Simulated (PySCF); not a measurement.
NMR shielding calculation, with input and output: C9H17N

- system: C9H17N (1-diethylamino-2-pentyne), SMILES CCC#CCN(CC)CC
- method: GIAO PBE0/6-31G* NMR shielding, non-relativistic, gas phase (PySCF 2.14.0)

The geometry comes from this level: GFN2-xTB. Figures and captions count atoms from 1; the log counts them from 0 in places.

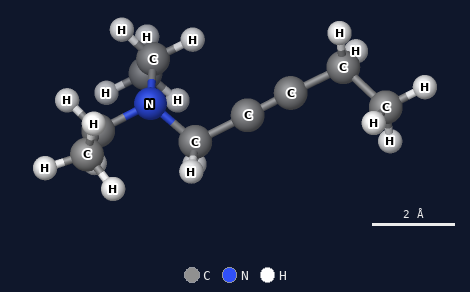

Fig. 1: The structure (ball-and-stick view, seen at a tilt).

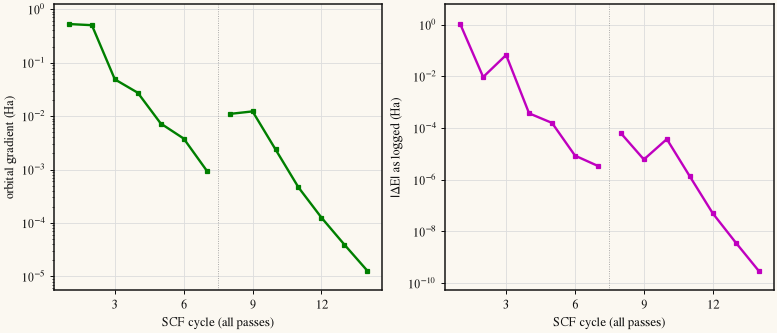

Fig. 2: Convergence of the self-consistent field: orbital gradient and size of the energy change against the SCF cycle. The dotted line marks the change from a coarse to the final integration grid. The first 7 cycles use a coarse grid, the final grid takes over at cycle 8, and the field converges after 14 cycles in all.

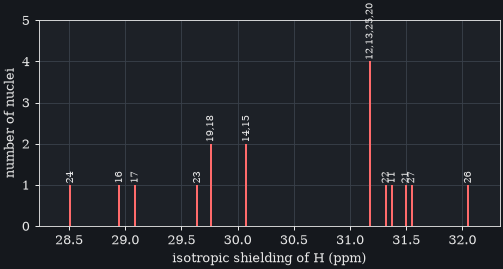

Fig. 3: Isotropic shieldings of the hydrogen nuclei in this fixed geometry, labelled by atom number; shielding grows to the right, so chemical shift grows to the left. The least shielded is H24 (28.5 ppm), the most shielded H26 (32.1 ppm).

The input that produced these results follows, with the program's output.

## The input
```
{"job": {"xc": "PBE0", "basis": "6-31G*", "kind": "nmr", "pop": false}, "charge": 0, "multiplicity": 1}
C      4.550669     0.184154    -0.146859
C      3.428957    -0.008691     0.873900
C      2.123344     0.104473     0.251130
C      1.060246     0.193398    -0.295754
C     -0.237406     0.316240    -0.935592
N     -1.268357    -0.431816    -0.230284
C     -2.521006    -0.467337    -0.961688
C     -2.478863    -1.487626    -2.097476
C     -1.403932    -0.068088     1.166477
C     -1.935974     1.342017     1.454268
H      5.520140     0.092206     0.338275
H      4.480753    -0.564789    -0.932536
H      4.481770     1.168467    -0.604821
H      3.513218    -0.997434     1.334983
H      3.513472     0.742885     1.665046
H     -0.158025    -0.096459    -1.946155
H     -0.488609     1.391076    -1.031217
H     -2.794919     0.522235    -1.368967
H     -3.303149    -0.767011    -0.259737
H     -1.817543    -1.168691    -2.898975
H     -3.475258    -1.619054    -2.512586
H     -2.125041    -2.441911    -1.717032
H     -2.070528    -0.803810     1.627133
H     -0.415950    -0.177356     1.621701
H     -1.259339     2.097550     1.062037
H     -2.020019     1.486708     2.528258
H     -2.918548     1.485087     1.009554
```

The first line tells a small driver script what to run in PySCF; the rest is the geometry in Å.

Launch command:
```bash
OMP_NUM_THREADS=1 python <driver script> task.json out
```

## Log
```
coarse grid: 21376 points
cycle   1  E = -407.3713019835  dE =  1.061e+00  |g| = 5.275e-01  |ddm| = 4.609e+00
cycle   2  E = -407.3807602586  dE = -9.458e-03  |g| = 5.020e-01  |ddm| = 1.227e+00
cycle   3  E = -407.4482085382  dE = -6.745e-02  |g| = 4.868e-02  |ddm| = 6.182e-01
cycle   4  E = -407.4485815017  dE = -3.730e-04  |g| = 2.730e-02  |ddm| = 7.383e-02
cycle   5  E = -407.4487398903  dE = -1.584e-04  |g| = 7.262e-03  |ddm| = 3.316e-02
cycle   6  E = -407.4487485193  dE = -8.629e-06  |g| = 3.795e-03  |ddm| = 9.201e-03
cycle   7  E = -407.4487519470  dE = -3.428e-06  |g| = 9.569e-04  |ddm| = 4.139e-03
final grid: 203192 points
cycle   8  E = -407.3619070795  dE = -6.334e-05  |g| = 1.097e-02  |ddm| = 5.456e-02
cycle   9  E = -407.3619009656  dE =  6.114e-06  |g| = 1.223e-02  |ddm| = 2.380e-02
cycle  10  E = -407.3619384803  dE = -3.751e-05  |g| = 2.377e-03  |ddm| = 1.269e-02
cycle  11  E = -407.3619398434  dE = -1.363e-06  |g| = 4.627e-04  |ddm| = 2.422e-03
cycle  12  E = -407.3619398940  dE = -5.059e-08  |g| = 1.260e-04  |ddm| = 5.768e-04
cycle  13  E = -407.3619398978  dE = -3.744e-09  |g| = 3.930e-05  |ddm| = 1.714e-04
cycle  14  E = -407.3619398981  dE = -3.027e-10  |g| = 1.275e-05  |ddm| = 5.321e-05
converged SCF energy = -407.3619398981

GIAO shielding tensors (ppm)
atom      isotropic    diamagn.    paramagn.     s11        s22        s33       span
  0 C      180.422     243.599     -63.177    169.132    176.628    195.506     26.374
  1 C      181.636     253.241     -71.605    172.117    181.626    191.166     19.049
  2 C      116.327     267.455    -151.129     31.634     49.428    267.917    236.283
  3 C      122.616     259.668    -137.052     46.786     50.395    270.668    223.882
  4 C      158.047     253.553     -95.506    130.451    158.607    185.083     54.632
  5 N      225.086     316.083     -90.997    191.169    220.195    263.895     72.726
  6 C      148.304     242.384     -94.080    130.525    134.513    179.873     49.347
  7 C      180.406     247.477     -67.071    161.852    183.202    196.165     34.313
  8 C      148.651     244.781     -96.129    129.017    137.903    179.034     50.017
  9 C      189.822     250.257     -60.435    182.331    191.234    195.900     13.569
 10 H       31.373      27.364       4.009     26.879     28.751     38.489     11.610
 11 H       31.142      28.225       2.918     27.196     29.936     36.295      9.100
 12 H       31.159      28.100       3.059     27.264     29.916     36.297      9.033
 13 H       30.068      32.491      -2.423     24.701     29.941     35.563     10.862
 14 H       30.087      32.119      -2.032     24.669     30.058     35.534     10.865
 15 H       28.947      32.534      -3.587     22.537     31.433     32.871     10.334
 16 H       29.087      32.275      -3.188     25.439     28.554     33.267      7.828
 17 H       29.769      30.568      -0.798     24.758     30.447     34.102      9.344
 18 H       29.748      31.602      -1.854     23.608     31.003     34.634     11.026
 19 H       31.226      30.241       0.985     26.419     31.133     36.126      9.707
 20 H       31.496      29.107       2.389     27.009     28.903     38.576     11.567
 21 H       31.320      29.807       1.513     27.422     29.743     36.794      9.372
 22 H       29.641      32.932      -3.290     24.172     29.722     35.031     10.859
 23 H       28.511      32.421      -3.910     23.597     29.155     32.783      9.186
 24 H       31.178      31.687      -0.509     26.188     31.509     35.837      9.650
 25 H       32.052      30.715       1.337     28.083     29.043     39.031     10.947
 26 H       31.548      31.366       0.182     26.347     31.439     36.857     10.510
```

## Key numbers

| quantity | value |
| --- | --- |
| outcome | converged |
| total energy | −407.361940 hartree |
| HOMO | −5.72 eV |
| LUMO | 1.69 eV |
| dipole moment | 0.52 D |
| isotropic shielding, C | 116.3 to 189.8 ppm |
| isotropic shielding, N | 225.1 ppm |
| isotropic shielding, H | 28.5 to 32.1 ppm |
| hardware | 1 CPU thread, shared host |
| wall time | 52 s |
| peak memory | 0.88 GiB |

Hardware used: one thread of Arm Neoverse N1. The machine was shared with other jobs.
